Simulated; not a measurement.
# SnPtSe3: from a guess to a relaxed structure

Aim: relax a trial structure of SnPtSe3 and see where it ends.

Computed with an electronic-structure code (DFT PBE, scalar-relativistic, plane waves, PAW, unless a step's input says otherwise).

## (1) The starting structure

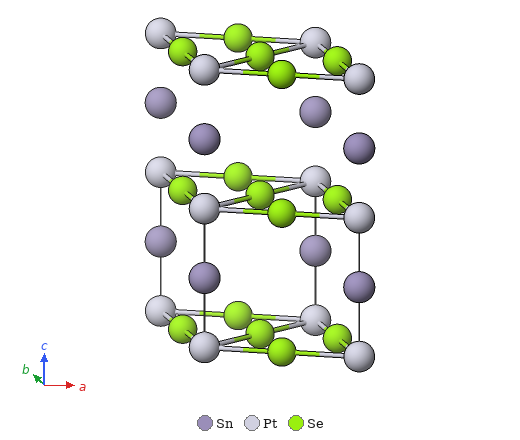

Start, viewed slightly off an axis; tin purple, platinum light grey, selenium green. 1×1×2 cells are drawn. Atoms on the faces are drawn again on the opposite ones.

Coordinates:

```
CELL_PARAMETERS angstrom
5.78201 0.00000 0.00000
-2.89101 5.00737 0.00000
0.00000 0.00000 5.17900
ATOMIC_POSITIONS crystal
Sn 0.00000 0.00000 0.50000
Pt 0.00000 0.00000 0.00000
Se 0.50000 0.00000 0.00000
Se 0.00000 0.50000 0.00000
Se 0.50000 0.50000 0.00000
```

A structure generator made this guess: random cell by space group and Wyckoff sites (P6/mmm, No. 191). Its size is a rough estimate.

## (2) Probe: one point on a coarse mesh

The input, input.yaml:

```yaml
crystal:
  lattice:
    - [5.78201008, 0.0, 0.0]
    - [-2.89100504, 5.00736761, 0.0]
    - [0.0, 0.0, 5.1790032]
  atoms:
    - { symbol: Sn, position: [0.0, 0.0, 0.5] }
    - { symbol: Pt, position: [0.0, 0.0, 0.0] }
    - { symbol: Se, position: [0.5, 0.0, 0.0] }
    - { symbol: Se, position: [0.0, 0.5, 0.0] }
    - { symbol: Se, position: [0.5, 0.5, 0.0] }
basis:
  ecutwfc: 420
kpoints:
  mp_grid: { grid: [3, 3, 4] }
hamiltonian:
  xc: pbe
scf:
  occupations: { method: gaussian, width: 0.1 }
  lower_state_search: "off"
output:
  forces: true
  stress: true
  eigenvalues: true
```

Launch:

```bash
dft run input.yaml --threads 1 --pin off --max-ram 2560MiB --backend cpu --events-out ev --progress --plain --runs-dir out
```

The program printed, cut to the lines that bear on the results:

```text
Warning: RAYON_NUM_THREADS=1 ignored (pool sized by the plan → 1); use --threads N
[...]
Pseudopotentials: kind: paw
Pseudopotential: Sn, paw, valence charge 14, recommended cutoff 420 eV (normal), Sn.paw
Pseudopotential: Pt, paw, valence charge 18, recommended cutoff 420 eV (normal), Pt.paw
Pseudopotential: Se, paw, valence charge 16, recommended cutoff 420 eV (normal), Se.paw
Functional definition: PBE
[...]
Crystal: 5 atoms, lattice volume = 149.946 Å³
Basis set: ecut = 420 eV, 2909 PW (Γ), exchange–correlation on 80×80×72 points (8 copies of the dense FFT grid, shifted against one another)
Bands: 48, of which v1, the nominal top of the filled ones, is band 40 counted from 1 (39 counted from 0)
[...]
SCF converged after 7 iterations
Free energy (F): -34952.408617 eV
[...]
E sigma→0 (E₀):  -34952.399300 eV
Entropy (-TS):   -0.018633 eV (-3.727 meV/atom)
Fermi energy:    7.416465 eV
[...]
--- Forces (eV/Å), atoms counted from 1 ---
  atom   1  Sn     0.00000000     0.00000000     0.00000000
  atom   2  Pt     0.00000000     0.00000000     0.00000000
  atom   3  Se     0.00000000     0.00000000     0.00000000
  atom   4  Se    -0.00000000     0.00000000     0.00000000
  atom   5  Se    -0.00000000     0.00000000     0.00000000
[...]
--- Stress (GPa, compression-positive) ---
       -1.940605      -0.000000       0.000000
       -0.000000      -1.940605      -0.000000
        0.000000      -0.000000      -0.660904
  P = ⅓ Tr σ = -1.5140 GPa (-15.140 kbar)
--- Band table (eV; the first three rows and the last of 9) ---
[...]
```

Wall time 4.1 s (1 thread of Intel Xeon Platinum 8259CL at 2.50GHz (Skylake/Cascade Lake), shared host); peak memory 0.49 GiB.

From the probe: pressure -1.5 GPa, largest force 0.00 eV/Å, gap on this mesh none (metal). A guess like this is first relaxed loosely on the coarse mesh.

## (3) Spin check on a coarse mesh

input.yaml: that of step 2 with these lines changed.

```diff
@@ -7,3 +7,3 @@
     - { symbol: Sn, position: [0.0, 0.0, 0.5] }
-    - { symbol: Pt, position: [0.0, 0.0, 0.0] }
+    - { symbol: Pt, position: [0.0, 0.0, 0.0], spin: 1.0 }
     - { symbol: Se, position: [0.5, 0.0, 0.0] }
@@ -24 +24,4 @@
   eigenvalues: true
+  populations: true
+magnetization:
+  spin_polarized: true
```

Launch:

```bash
dft run input.yaml --threads 1 --pin off --max-ram 2560MiB --backend cpu --events-out ev --progress --plain --runs-dir out
```

The program printed, cut to the lines that bear on the results:

```text
[...]
SCF converged after 15 iterations
Magnetization: -0.0000 μB (40.0000 up, 40.0000 down)
Absolute magnetization: 0.0000 μB (∫|ρ↑−ρ↓|, with the PAW one-centre terms)
Spin contamination: 0.0000 ħ² per cell (⟨S²⟩ above its minimum at these occupations)
[...]
       -0.000000      -1.940636      -0.000000
        0.000000      -0.000000      -0.660982
  P = ⅓ Tr σ = -1.5141 GPa (-15.141 kbar)
--- Band table (eV; the first three rows and the last of 18) ---
[...]
--- Löwdin populations: 5 sites ---
  site symbol       q [e]    m [muB]
     0     Sn     13.6043    -0.0000
     1     Pt     17.7559    -0.0000
     2     Se     16.1300     0.0000
     3     Se     16.1300     0.0000
     4     Se     16.1300     0.0000
  spilling = 0.003124 (of n_electrons = 80.000000)
```

Wall time 14 s (1 thread of Intel Xeon Platinum 8259CL at 2.50GHz (Skylake/Cascade Lake), shared host); peak memory 0.54 GiB.

Site by site:

```
atom  Löwdin electrons
 Sn1             13.60
 Pt2             17.76
 Se3             16.13
 Se4             16.13
 Se5             16.13
```

The Löwdin counts miss 0.25 of the 80 electrons, which the atomic orbitals do not span, so they are no charges.

The same cell is solved with trial moments on Pt. The largest site moment that stays is 0.00 μB and the cell's total 0.00 μB. The workflow keeps spin only above 0.25 μB on a site, so the next run goes without spin.

(Part 1 of 3 ends here.)
